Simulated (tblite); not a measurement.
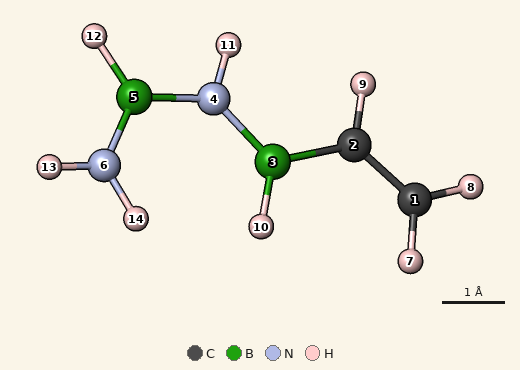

The structure (ball-and-stick view, seen at a tilt; atoms are numbered from 1 in the order of the input). Bond lengths as drawn: B–C 1.56 Å, B–H 1.17 Å, B–N 1.39 to 1.44 Å, C–C 1.33 Å, C–H 1.08 to 1.09 Å and H–N 1.00 to 1.01 Å.

**C$_{2}$H$_{8}$B$_{2}$N$_{2}$: relaxed scan**

- system: C$_{2}$H$_{8}$B$_{2}$N$_{2}$, SMILES C=CBNBN
- method: GFN2-xTB relaxed scan under a harmonic restraint, gas phase (tblite 0.8.0)

Input file
```
{"job": {"xc": "GFN2-xTB", "basis": "xTB", "coordinate": [["t", [5, 4, 3, 2], 0.25], ["t", [5, 4, 3, 10], 0.25], ["t", [11, 4, 3, 2], 0.25], ["t", [11, 4, 3, 10], 0.25]], "kind": "drive"}, "charge": 0, "multiplicity": 1}
C     -2.916402    -0.255904    -0.540749
C     -1.860336    -0.305033     0.265398
B     -0.392756    -0.014063    -0.178502
N      0.638105    -0.096152     0.765673
B      2.057040     0.115105     0.642234
N      2.627961     0.465780    -0.572471
H     -2.811679    -0.002681    -1.584141
H     -3.924348    -0.461501    -0.209465
H     -2.047358    -0.567637     1.304624
H     -0.156438     0.270593    -1.292485
H      0.347709    -0.346888     1.700981
H      2.744999    -0.011049     1.585940
H      3.610101     0.623074    -0.707657
H      2.082722     0.585882    -1.408126
```

The first line tells a small driver script what to run in tblite; the rest is the geometry in Å.

Hardware: 1 CPU thread, shared host.

Command:
```bash
OMP_NUM_THREADS=1 python <driver script> task.json out
```

Output
```
point  coordinate     E/eV
  0     14.700     -454.80603
  1     29.500     -454.77036
  2     44.300     -454.70148
  3     59.200     -454.61778
  4     74.400     -454.53538
  5     89.900     -454.49599
  6    105.300     -454.50782
  7    120.700     -454.57692
  8    135.700     -454.66062
  9    150.600     -454.73588
 10    165.300     -454.80532
 11    180.000     -454.82273
```

Results in brief

| quantity | value |
| --- | --- |
| outcome | converged |
| wall time | 1.5 s |
| peak memory | 0.18 GiB |

Hardware used: one thread of Intel Xeon 6975P-C. The machine was shared with other jobs.
